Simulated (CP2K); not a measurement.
**A workflow on CH6SeSi (SMILES C[SiH2][SeH])**

Wanted: a geometry optimisation (GFN0-xTB), then the harmonic vibrations, then a saddle-point search of CH6SeSi. 

Program for the calculation: CP2K 2026.2.

**1. The system as given**

CH6SeSi has 9 atoms, charge 0, and is taken as a singlet. As SMILES, `C[SiH2][SeH]`. Geometry: a GFN2-xTB relaxation, a rough one for these elements and not checked as a minimum. This is one conformer, not always the lowest. The run starts from this shape.

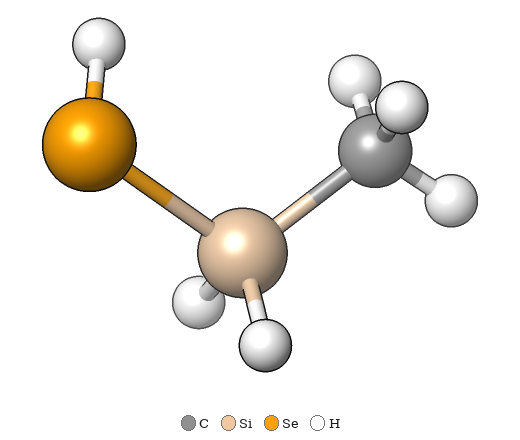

Viewed from a chosen angle; carbon grey, silicon light orange, selenium orange, hydrogen white.

**2. A geometry optimisation at GFN0-xTB (run 1)**

File molecule.xyz:

```xyz
9

C     -0.871650     0.597570    -0.545230
Si     0.492420    -0.688960    -0.261590
Se     1.774780    -0.040380     1.534680
H     -1.448270     0.358450    -1.432800
H     -0.450600     1.590600    -0.677270
H     -1.558410     0.639340     0.296200
H      1.455860    -0.748180    -1.355240
H     -0.068320    -2.003590     0.049060
H      0.674190     0.295150     2.392190
```

File gas.inp:

```
&GLOBAL
    PROJECT gas
    RUN_TYPE GEO_OPT
    PRINT_LEVEL LOW
&END GLOBAL

&MOTION
    &GEO_OPT
        OPTIMIZER BFGS
        MAX_ITER 100
        MAX_FORCE 1.0E-04
        RMS_FORCE 6.7E-05
    &END GEO_OPT
    &PRINT
        &TRAJECTORY
            &EACH
                GEO_OPT 1
            &END EACH
        &END TRAJECTORY
        &FORCES ON
            &EACH
                GEO_OPT 1
            &END EACH
        &END FORCES
        &RESTART OFF
        &END RESTART
        &RESTART_HISTORY OFF
        &END RESTART_HISTORY
    &END PRINT
&END MOTION

&FORCE_EVAL
    METHOD QUICKSTEP
    &DFT
        CHARGE 0
        MULTIPLICITY 1
        &QS
            METHOD XTB
            EPS_DEFAULT 1.0E-10
            &XTB
                GFN_TYPE 0
                CHECK_ATOMIC_CHARGES F
            &END XTB
        &END QS
        &POISSON
            PERIODIC NONE
            POISSON_SOLVER ANALYTIC
        &END POISSON
        &SCF
            SCF_GUESS ATOMIC
            EPS_SCF 1.0E-07
            MAX_SCF 150
            ADDED_MOS 8
            &DIAGONALIZATION
                ALGORITHM STANDARD
            &END DIAGONALIZATION
            &MIXING
                METHOD DIRECT_P_MIXING
                ALPHA 0.4
            &END MIXING
            &SMEAR ON
                METHOD FERMI_DIRAC
                ELECTRONIC_TEMPERATURE [K] 300
            &END SMEAR
        &END SCF
        &PRINT
            &MOMENTS
                PERIODIC F
                REFERENCE COM
                MAX_MOMENT 1
            &END MOMENTS
            &MULLIKEN OFF
            &END MULLIKEN
            &HIRSHFELD OFF
            &END HIRSHFELD
        &END PRINT
    &END DFT
    &SUBSYS
        &CELL
            ABC [angstrom] 15.3 15.6 15.8
            PERIODIC NONE
        &END CELL
        &TOPOLOGY
            COORD_FILE_NAME molecule.xyz
            COORD_FILE_FORMAT XYZ
            &CENTER_COORDINATES
            &END CENTER_COORDINATES
        &END TOPOLOGY
    &END SUBSYS
&END FORCE_EVAL
```

Run with:

```console
OMP_NUM_THREADS=1 cp2k.psmp -i gas.inp -o gas.out
```

Output:

```text
CP2K| version string:                                       CP2K version 2026.2
[...]
 GLOBAL| Method name                                                        CP2K
[...]
 GLOBAL| Run type                                                        GEO_OPT
[...]
                             - Atoms:                                          9
[...]
                             - Spherical basis functions:                     34
[...]
 Number of electrons:                                                         20
[...]
 ENERGY| Total FORCE_EVAL ( QS ) energy [hartree]            -10.533928558778808
[...]
 OPT| Step number                                                              0
[...]
 OPT| Total energy [hartree]                                      -10.5339285588
[...]
 OPT| Step number                                                             22
[...]
 OPT| Total energy [hartree]                                      -10.5360872205
[...]
 OPT| Step number                                                             23
[...]
 OPT| Total energy [hartree]                                      -10.5360874105
[...]
 ***                    GEOMETRY OPTIMIZATION COMPLETED                      ***
[...]
  Fermi energy:                                                -0.28676332238835
[...]
 TB_DIPOLE| Moment [Debye]         -1.89527022      -0.38361266      -1.64807270
 TB_DIPOLE| Derivative [a.u.]       0.00000000       0.00000000       0.00000000
 ENERGY| Total FORCE_EVAL ( QS ) energy [hartree]            -10.536087410498110
[...]
```

Wall time 0.38 s (1 thread of Arm Neoverse V2, shared host).

The path in brief:

```tsv
step	energy from the first frame kept (eV)	largest force (eV/Å)
1	0.0000	0.3428
2	-0.0141	0.1105
3	-0.0160	0.1009
4	-0.0206	0.0601
5	-0.0212	0.0362
6	-0.0222	0.0317
7	-0.0226	0.0435
8	-0.0229	0.0291
9	-0.0232	0.0171
10	-0.0235	0.0324
11	-0.0238	0.0469
12	-0.0240	0.0349
13	-0.0241	0.0141
14	-0.0242	0.0142
15	-0.0243	0.0261
16	-0.0244	0.0243
17	-0.0245	0.0175
18	-0.0246	0.0164
19	-0.0248	0.0376
20	-0.0250	0.0446
21	-0.0251	0.0255
22	-0.0251	0.0061
23	-0.0251	0.0025
24	-0.0251	0.0025
```

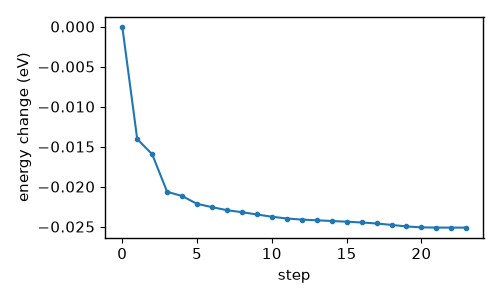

Energy along the run.

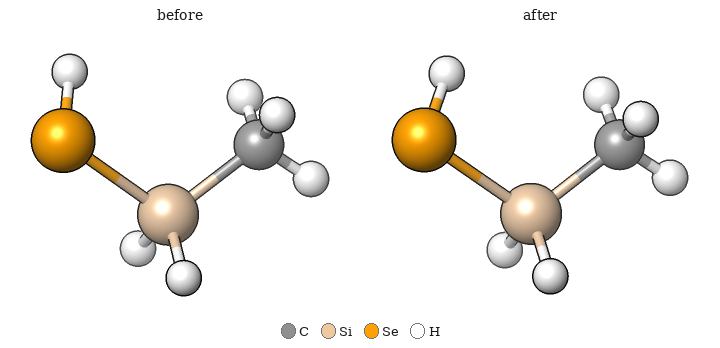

Before and after, at one scale.

After the run. Bond lengths: C1–Si2 1.859 Å, Si2–Se3 2.302 Å, C1–H4 1.090 Å, C1–H5 1.091 Å, C1–H6 1.091 Å, Si2–H7 1.436 Å, Si2–H8 1.438 Å, Se3–H9 1.464 Å. Some angles: C1–Si2–Se3 109.3°, C1–Si2–H7 111.3°, C1–Si2–H8 110.6°, Se3–Si2–H7 106.5°, Se3–Si2–H8 108.6°, Si2–C1–H4 110.7°, Si2–C1–H5 110.3°, Si2–C1–H6 109.5°, Si2–Se3–H9 87.6°, H7–Si2–H8 110.4°.

**3. The harmonic vibrations at GFN0-xTB (run 2)**

File molecule.xyz:

```xyz
9

C      6.707165     8.590161     6.909744
Si     8.052998     7.334347     7.171338
Se     9.309807     7.934217     9.004292
H      6.065168     8.300601     6.077386
H      7.139078     9.568525     6.695402
H      6.098747     8.665808     7.812053
H      8.953740     7.293881     6.053295
H      7.489588     6.032280     7.408152
H      8.060041     8.338632     9.651079
```

File qs.inp:

```
&GLOBAL
   PROJECT qs
   RUN_TYPE VIBRATIONAL_ANALYSIS
   PRINT_LEVEL LOW
&END
&FORCE_EVAL
   METHOD QS
   &DFT
      &QS
         METHOD XTB
         EPS_DEFAULT 1.0E-10
         &XTB
            GFN_TYPE 0
            CHECK_ATOMIC_CHARGES F
         &END
      &END
      &POISSON
         PERIODIC NONE
         POISSON_SOLVER ANALYTIC
      &END
      &SCF
         SCF_GUESS ATOMIC
         EPS_SCF 1.0E-08
         MAX_SCF 150
         ADDED_MOS 8
         &DIAGONALIZATION
            ALGORITHM STANDARD
         &END
         &MIXING
            METHOD DIRECT_P_MIXING
            ALPHA 0.4
         &END
         &SMEAR ON
            METHOD FERMI_DIRAC
            ELECTRONIC_TEMPERATURE [K] 300
         &END
      &END
      &PRINT
         &MOMENTS
            PERIODIC F
            REFERENCE COM
            MAX_MOMENT 1
         &END
         &MULLIKEN OFF
         &END
         &HIRSHFELD OFF
         &END
      &END
   &END
   &SUBSYS
      &CELL
         ABC 15.2 15.5 15.6
         PERIODIC NONE
      &END
      &TOPOLOGY
         COORD_FILE_NAME molecule.xyz
         COORD_FILE_FORMAT XYZ
         &CENTER_COORDINATES
         &END
      &END
   &END
&END
&VIBRATIONAL_ANALYSIS
   DX 0.005
   INTENSITIES T
   NPROC_REP 1
   &PRINT
      &PROGRAM_RUN_INFO ON
      &END
   &END
&END
```

Run with:

```console
OMP_NUM_THREADS=1 cp2k.psmp -i qs.inp > qs.out 2>&1
```

Output:

```text
CP2K| version string:                                       CP2K version 2026.2
[...]
 GLOBAL| Method name                                                        CP2K
[...]
 GLOBAL| Run type                                           VIBRATIONAL_ANALYSIS
[...]
                             - Atoms:                                          9
[...]
                             - Spherical basis functions:                     34
[...]
  Dipole moment [Debye]
    X=    0.01073735 Y=   -0.00355902 Z=   -0.00136302     Total=     0.01139364
 VIB|
[...]
 VIB|Frequency (cm^-1)  8.0433021187E+01    1.2615975846E+02    1.3732667511E+02
 VIB|IR int (KM/Mole)   7.1466405076E+00    1.2109918416E+00    9.1450586071E+00
[...]
 VIB|Frequency (cm^-1)  2.0857820583E+03    2.1679847014E+03    2.2123272561E+03
 VIB|IR int (KM/Mole)   1.4478302206E+02    7.7873921776E+02    4.2223754815E+02
[...]
 VIB|Frequency (cm^-1)  3.0011495256E+03    3.0658784530E+03    3.0702237686E+03
 VIB|IR int (KM/Mole)   4.7503998079E+00    4.1516096413E+01    4.8509841624E+01
[...]
```

Wall time 0.6 s (1 thread of Arm Neoverse V2, shared host).

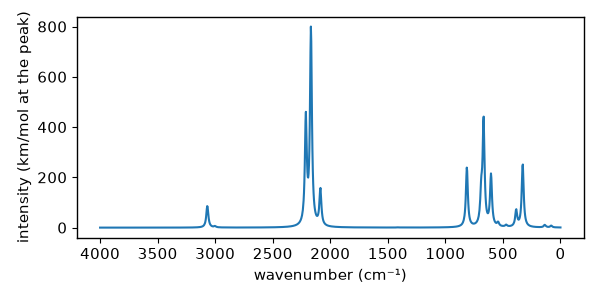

Harmonic infrared spectrum, unscaled, lines broadened by 10 cm⁻¹.

**4. A transition-state search at GFN0-xTB (run 3)**

File molecule.xyz:

```xyz
9

C      6.701494     8.571855     6.962940
Si     8.071532     7.331748     7.155235
Se     9.302026     7.924647     9.005828
H      6.134253     8.376766     6.040172
H      7.121368     9.593481     6.922238
H      6.024262     8.504750     7.830691
H      8.954917     7.348020     6.018998
H      7.532025     6.005986     7.324384
H      8.200181     9.411032     9.255410
```

File molecule.inp:

```
&FORCE_EVAL
  METHOD Quickstep
  &DFT
    # Quickstep
    &QS
      METHOD XTB
      EPS_DEFAULT 1.0E-10
      &XTB
        GFN_TYPE 0
        CHECK_ATOMIC_CHARGES F
      &END XTB
    &END QS
    # isolated system
    &POISSON
      PERIODIC NONE
      POISSON_SOLVER ANALYTIC
    &END POISSON
    # SCF settings
    &SCF
      SCF_GUESS ATOMIC
      EPS_SCF 1.0E-08
      MAX_SCF 150
      ADDED_MOS 8
      &DIAGONALIZATION
        ALGORITHM STANDARD
      &END DIAGONALIZATION
      &MIXING
        METHOD DIRECT_P_MIXING
        ALPHA 0.4
      &END MIXING
      &SMEAR ON
        METHOD FERMI_DIRAC
        ELECTRONIC_TEMPERATURE [K] 300
      &END SMEAR
    &END SCF
    &PRINT
      &MOMENTS
        PERIODIC F
        REFERENCE COM
        MAX_MOMENT 1
      &END MOMENTS
      &MULLIKEN OFF
      &END MULLIKEN
      &HIRSHFELD OFF
      &END HIRSHFELD
    &END PRINT
  &END DFT
  # structure
  &SUBSYS
    # vacuum box
    &CELL
      ABC 15.3 15.6 15.2
      PERIODIC NONE
    &END CELL
    &TOPOLOGY
      COORD_FILE_NAME molecule.xyz
      COORD_FILE_FORMAT XYZ
      &CENTER_COORDINATES
      &END CENTER_COORDINATES
    &END TOPOLOGY
  &END SUBSYS
&END FORCE_EVAL

&MOTION
  &GEO_OPT
    TYPE TRANSITION_STATE
    OPTIMIZER CG
    MAX_ITER 80
    MAX_FORCE 6.0E-4
    RMS_FORCE 4.0E-4
    &CG
      &LINE_SEARCH
        TYPE 2PNT
        &2PNT
          MAX_ALLOWED_STEP 0.15
          LINMIN_GRAD_ONLY T
        &END 2PNT
      &END LINE_SEARCH
    &END CG
    &TRANSITION_STATE
      METHOD DIMER
      &DIMER
        DR [angstrom] 0.01
        INTERPOLATE_GRADIENT T
        ANGLE_TOLERANCE [deg] 5.0
        &ROT_OPT
          OPTIMIZER CG
          MAX_ITER 10
          &CG
            &LINE_SEARCH
              TYPE 2PNT
              &2PNT
                MAX_ALLOWED_STEP 0.15
              &END 2PNT
            &END LINE_SEARCH
          &END CG
        &END ROT_OPT
        &DIMER_VECTOR
           -0.00473  -0.01526   0.04433
            0.01544  -0.00217  -0.01342
           -0.00648  -0.00798   0.00128
            0.05757   0.06347  -0.03101
           -0.01476   0.02080   0.18903
           -0.06207  -0.13422   0.01553
            0.00098   0.04512  -0.02858
            0.03536  -0.02191  -0.06981
            0.11678   0.89367  -0.32972
        &END DIMER_VECTOR
      &END DIMER
    &END TRANSITION_STATE
  &END GEO_OPT
  # extra output
  &PRINT
    &TRAJECTORY
      &EACH
        GEO_OPT 1
      &END EACH
    &END TRAJECTORY
    &FORCES ON
      &EACH
        GEO_OPT 1
      &END EACH
    &END FORCES
    &RESTART OFF
    &END RESTART
    &RESTART_HISTORY OFF
    &END RESTART_HISTORY
  &END PRINT
&END MOTION

&GLOBAL
  PROJECT molecule
  RUN_TYPE GEO_OPT
  PRINT_LEVEL LOW
&END GLOBAL
```

Run with:

```console
OMP_NUM_THREADS=1 cp2k.psmp molecule.inp > molecule.out
```

Output:

```text
CP2K| version string:                                       CP2K version 2026.2
 CP2K| Input file name                                              molecule.inp

[... 419 lines left out ...]
  Fermi energy:                                                -0.35399342430262
[... 469 lines left out ...]
  Core Hamiltonian energy:                                    -10.52589740762355
[... 459 lines left out ...]
 OPT| Convergence limit for RMS step size                           0.0015000000
[... 459 lines left out ...]
  Repulsive potential energy:                                   0.10700489461963
[... 422 lines left out ...]
 TB_DIPOLE| Moment [a.u.]           1.04962744      -6.77873102      -1.34083648
[... 469 lines left out ...]
 write_final_structure: Done!
[... 19 lines left out ...]
 -------------------------------------------------------------------------------
```

Wall time 3 s (1 thread of Arm Neoverse V2, shared host).

The iterations ended before the threshold was met.

**5. Outcome**

| quantity | value |
| --- | --- |
| run 1, GFN0-xTB: total energy at the end | -10.53609 Eh |
| run 1, GFN0-xTB: dipole moment (from atomic charges alone) | 2.54 D |
| run 1, GFN0-xTB: dispersion energy | -5.66 kJ/mol |
| run 2, GFN0-xTB: lowest harmonic wavenumber | 80 cm⁻¹ |
| run 2, GFN0-xTB: highest harmonic wavenumber | 3070 cm⁻¹ |
| run 2, GFN0-xTB: zero-point energy | 150.7 kJ/mol |
| run 3, GFN0-xTB | no result (not converged) |

In words: The optimisation (run 1, GFN0-xTB) took 23 steps and changed the energy by -0.059 eV. All 21 modes are real, so the shape is a minimum at this level. 1 of the 3 runs gave no usable result.
